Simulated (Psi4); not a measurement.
# PBE/def2-SVP run of C3H6O3 (1,3,5-trioxane)

What is the energy change on altering one bond length of C3H6O3 (1,3,5-trioxane) at PBE/def2-SVP? 

The results are computed with Psi4 1.11.

**1. The molecule**

C3H6O3 has 12 atoms, charge 0, and is taken as a singlet. As SMILES, `C1OCOCO1`. The coordinates come from a PBE0-D4/def2-TZVP relaxation.

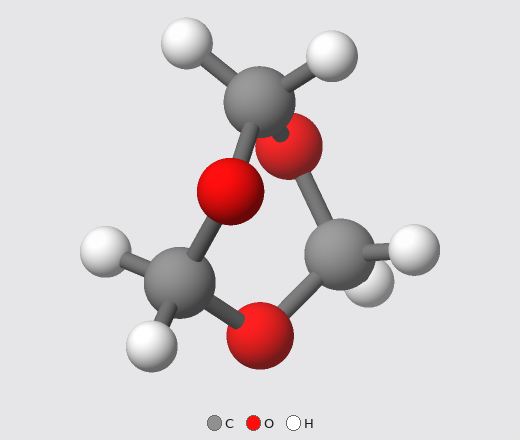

The structure, seen from a chosen angle (carbon grey, oxygen red, hydrogen white).

**2. Energy and gradient at PBE/def2-SVP**

Input file c3h6o3.xyz:

```xyz
12
C3H6O3
C     -0.908600    -0.603100     0.776800
O      0.282700    -0.252400     1.436900
C      1.174400     0.367100     0.543000
O      1.015900    -0.147200    -0.747600
C     -0.237900     0.214400    -1.266900
O     -1.194600     0.309800    -0.243100
H     -0.823100    -1.619600     0.365200
H     -1.720800    -0.556600     1.501700
H      2.189000     0.139800     0.869000
H      1.009000     1.454600     0.542700
H     -0.501500    -0.561900    -1.995500
H     -0.207400     1.199600    -1.748200
```

Input file run.py:

```python
import numpy as np
from ase.calculators.psi4 import Psi4
from ase.io import read

a = read('c3h6o3.xyz')
calc = Psi4(atoms=a, method='pbe', basis='def2-SVP', memory='1600MB', num_threads=1, charge=0, multiplicity=1, label='c3h6o3')
calc.psi4.set_options({'puream': True, 'e_convergence': 1e-09, 'd_convergence': 1e-08, 'scf_type': 'pk', 'dft_radial_points': 99, 'dft_spherical_points': 590})
a.calc = calc

forces = a.get_forces()
print(f'energy: {a.get_potential_energy():.6f} eV')
print('forces / eV A^-1')
print(np.round(forces, 5))
```

The run is started by

```
$ python run.py
```

c3h6o3.dat, cut to the lines that bear on the results:

```text
[...]
  Running in c1 symmetry.
[...]
  Nuclear repulsion =  272.881803250496944
[...]
  Multiplicity = 1
[...]
  Nalpha       = 24
  Nbeta        = 24
[...]
    Number of basis functions: 114
[...]
   @RKS iter   1:  -342.64681273778166    7.29291e-02   6.51347e-03 DIIS/ADIIS
[...]
   @RKS iter  11:  -342.91392330858315   -6.80984e-11   7.09470e-09 DIIS
[...]
    Orbital Energies [Eh]
    ---------------------
    Doubly Occupied:
       1A    -18.779204     2A    -18.779138     3A    -18.763332
       4A     -9.996143     5A     -9.990663     6A     -9.990629
       7A     -1.029566     8A     -0.932135     9A     -0.924898
      10A     -0.654987    11A     -0.652331    12A     -0.515449
      13A     -0.508029    14A     -0.488145    15A     -0.463003
      16A     -0.407711    17A     -0.406808    18A     -0.379609
      19A     -0.351881    20A     -0.318539    21A     -0.301904
      22A     -0.251286    23A     -0.228039    24A     -0.212660
[...]
  @RKS Final Energy:  -342.91392330858315
   => Energetics <=
    Nuclear Repulsion Energy =            272.8818032504969437
    One-Electron Energy =               -1009.5723150551976914
    Two-Electron Energy =                 437.7090389527078855
    DFT Exchange-Correlation Energy =     -43.9324504565903382
    Empirical Dispersion Energy =           0.0000000000000000
    VV10 Nonlocal Energy =                  0.0000000000000000
    Total Energy =                       -342.9139233085831506
[...]
 Multipole Moments:
 ------------------------------------------------------------------------------------
     Multipole            Electronic (a.u.)      Nuclear  (a.u.)        Total (a.u.)
 ------------------------------------------------------------------------------------
 L = 1.  Multiply by 2.5417464519 to convert [e a0] to [Debye]
 Dipole X            :          0.1197723           -0.1725782           -0.0528059
 Dipole Y            :         -0.1072830            0.1546465            0.0473635
 Dipole Z            :          0.6180314           -0.8913038           -0.2732724
 Magnitude           :                                                    0.2823288
[...]
  -Total Gradient:
     Atom            X                  Y                   Z
    ------   -----------------  -----------------  -----------------
       1       -0.004067465120    -0.004812919472     0.000572043032
       2       -0.002188274326     0.001931291568    -0.011301749565
       3        0.004245653118     0.004643754044     0.000523221450
       4       -0.007923944646     0.005631693376     0.006444413310
       5       -0.000969182186     0.000839778997    -0.005129200836
       6        0.009352249138    -0.006913335621     0.000933163311
       7        0.000307257086     0.012506545370     0.004132799981
       8        0.009583138822     0.000532502777    -0.008086158852
       9       -0.011854279312     0.001502578368    -0.003780133597
      10        0.000436169786    -0.013153921753    -0.000316945773
      11        0.002389005825     0.008317237301     0.009533723906
      12        0.000692623963    -0.011028023104     0.006488702963
[...]
```

Standard output:

```text
energy: -9331.163140 eV
forces / eV A^-1
[[ 0.20916  0.24749 -0.02942]
 [ 0.11253 -0.09931  0.58116]
 [-0.21832 -0.23879 -0.02691]
 [ 0.40747 -0.28959 -0.33139]
 [ 0.04984 -0.04318  0.26375]
 [-0.48091  0.3555  -0.04799]
 [-0.0158  -0.64311 -0.21252]
 [-0.49278 -0.02738  0.41581]
 [ 0.60957 -0.07727  0.19438]
 [-0.02243  0.6764   0.0163 ]
 [-0.12285 -0.42769 -0.49024]
 [-0.03562  0.56708 -0.33366]]
```

Run time: 51 s. Hardware: 1 thread of Intel Xeon Platinum 8375C at 2.90GHz (Ice Lake), shared host; peak memory 0.71 GiB.

**3. The distorted shape, same level**

Input file c3h6o3.xyz:

```xyz
12
C3H6O3
C     -1.011200     0.616703     1.270721
O      0.180100     0.967403     1.930821
C      1.071800     1.586903     1.036921
O      0.913300     1.072603    -0.253679
C     -0.340500     1.434203    -0.772979
O     -1.297200     1.529603     0.250821
H     -0.823100    -1.619600     0.365200
H     -1.823400     0.663203     1.995621
H      2.086400     1.359603     1.362921
H      0.906400     2.674403     1.036621
H     -0.604100     0.657903    -1.501579
H     -0.310000     2.419403    -1.254279
```

Input file job.py:

```python
import psi4

psi4.set_memory(1600000000)
psi4.set_num_threads(1)
psi4.set_output_file('c3h6o3.out', False)

with open('c3h6o3.xyz') as f:
    atoms = ''.join(f.readlines()[2:])
geom = psi4.geometry('0 1\n' + atoms + 'symmetry c1')

options = {'basis': 'def2-SVP', 'puream': True, 'e_convergence': 1e-09, 'd_convergence': 1e-08, 'scf_type': 'pk', 'dft_radial_points': 99, 'dft_spherical_points': 590}
psi4.set_options(options)

result, w = psi4.gradient("pbe", return_wfn=True)
psi4.oeprop(w, "WIBERG_LOWDIN_INDICES", "MULLIKEN_CHARGES", "MAYER_INDICES", title="PBE")
print('gradient / Eh bohr^-1')
print(result.np.round(6))
print(f'energy = {w.energy():.10f} Eh')
```

The run is started by

```
$ python job.py
```

c3h6o3.out, cut to the lines that bear on the results:

```text
[...]
  Running in c1 symmetry.
[...]
  Nuclear repulsion =  268.714134046145773
[...]
  Multiplicity = 1
[...]
  Nalpha       = 24
  Nbeta        = 24
[...]
    Number of basis functions: 114
[...]
   @RKS iter   1:  -342.37214995298370    1.25777e-01   7.19621e-03 ADIIS/DIIS
[...]
   @RKS iter  15:  -342.77900241170795   -1.82467e-11   6.67195e-09 DIIS
[...]
    Orbital Energies [Eh]
    ---------------------
    Doubly Occupied:
       1A    -18.822532     2A    -18.814789     3A    -18.797011
       4A    -10.037350     5A    -10.014496     6A    -10.013558
       7A     -1.057096     8A     -0.962569     9A     -0.953487
      10A     -0.674668    11A     -0.671375    12A     -0.534579
      13A     -0.527851    14A     -0.498992    15A     -0.466705
      16A     -0.431052    17A     -0.408933    18A     -0.397172
      19A     -0.356605    20A     -0.337092    21A     -0.319384
      22A     -0.270442    23A     -0.251484    24A     -0.189993
[...]
  @RKS Final Energy:  -342.77900241170795
   => Energetics <=
    Nuclear Repulsion Energy =            268.7141340461457730
    One-Electron Energy =               -1000.1569631589968594
    Two-Electron Energy =                 432.3669605470122406
    DFT Exchange-Correlation Energy =     -43.7031338458690826
    Empirical Dispersion Energy =           0.0000000000000000
    VV10 Nonlocal Energy =                  0.0000000000000000
    Total Energy =                       -342.7790024117079497
[...]
  -Total Gradient:
     Atom            X                  Y                   Z
    ------   -----------------  -----------------  -----------------
       1       -0.021026311799    -0.022141798992     0.001616150447
       2        0.027173619221     0.021852495217     0.007018717076
       3       -0.004974388044     0.005215001369     0.011779720324
       4       -0.004195177684    -0.000515277431     0.002203210215
       5       -0.011041593222    -0.001445671017     0.002405055618
       6        0.003008483825     0.029184995687    -0.011130314667
       7        0.004834802662    -0.034518047404    -0.012692510950
       8        0.009196932482     0.015100654359    -0.005254624419
       9       -0.010902104581     0.001820949458    -0.004099135081
      10        0.002722838746    -0.012382691556    -0.003039738555
      11        0.004216655643     0.008938795115     0.005678307896
      12        0.000985345446    -0.011105731629     0.005516083025
[...]
```

Standard output:

```text
gradient / Eh bohr^-1
[[-0.021026 -0.022142  0.001616]
 [ 0.027174  0.021852  0.007019]
 [-0.004974  0.005215  0.01178 ]
 [-0.004195 -0.000515  0.002203]
 [-0.011042 -0.001446  0.002405]
 [ 0.003008  0.029185 -0.01113 ]
 [ 0.004835 -0.034518 -0.012693]
 [ 0.009197  0.015101 -0.005255]
 [-0.010902  0.001821 -0.004099]
 [ 0.002723 -0.012383 -0.00304 ]
 [ 0.004217  0.008939  0.005678]
 [ 0.000985 -0.011106  0.005516]]
energy = -342.7790024117 Eh
```

It took 68 s on 1 thread of Intel Xeon Platinum 8375C at 2.90GHz (Ice Lake), shared host; peak memory 0.68 GiB.

**4. What came out**

At PBE/def2-SVP:

```
                                                         quantity          value
                                        first shape: total energy  -342.91392 Eh
                                       first shape: dipole moment         0.72 D
                                         first shape: HOMO energy       -5.79 eV
                                         first shape: LUMO energy        1.14 eV
                                       first shape: HOMO–LUMO gap        6.93 eV
                            first shape: largest force on an atom     0.678 eV/Å
                                    distorted shape: total energy  -342.77900 Eh
                                   distorted shape: dipole moment         3.14 D
                                     distorted shape: HOMO energy       -5.17 eV
                                     distorted shape: LUMO energy       -3.09 eV
                                   distorted shape: HOMO–LUMO gap        2.08 eV
                        distorted shape: largest force on an atom     1.907 eV/Å
energy change with the C1–H7 bond stretched from 1.100 to 2.420 Å       3.671 eV
```

What this shows: One bond (distorted shape) is far stretched, which a spin-restricted single reference describes badly; a broken-symmetry solution may lie lower. With the C1–H7 bond stretched from 1.100 to 2.420 Å the energy rises by 3.67 eV (85 kcal/mol). The first shape isn't relaxed at this level, so the change isn't measured from a minimum. A restricted reference can't describe the breaking bond well at this length. The largest force (first shape) is 0.68 eV/Å: the shape isn't a stationary point for this species at this level. Mulliken charges (distorted shape) run from -0.33 on O4 to +0.36 on C5; they depend strongly on the basis.
